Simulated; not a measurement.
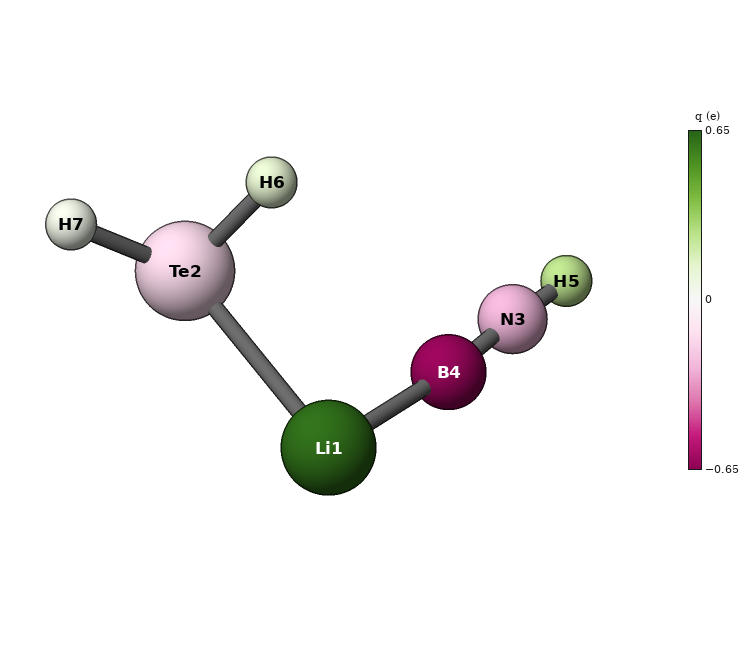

Atoms are coloured by their Mulliken charges. The computed structure is the end point of a PBE0-D4/def2-TZVP optimisation. No frequency run is at hand to confirm it as a minimum. Method: RKS PBE0-D4/def2-TZVP, core potentials on Te.

List the Mulliken charges.

| atom | value (e) |
| --- | --- |
| Li1 | 0.61 |
| Te2 | −0.14 |
| N3 | −0.26 |
| B4 | −0.62 |
| H5 | 0.24 |
| H6 | 0.12 |
| H7 | 0.05 |

Mulliken values depend strongly on the basis set and can even reverse the polarity of a bond.

The PBE0-D4/def2-TZVP run behind this (7 atoms in its input) took 42 s (wall time) on 2 threads of Arm Neoverse V2. The host was shared with other jobs. The program was a development build.
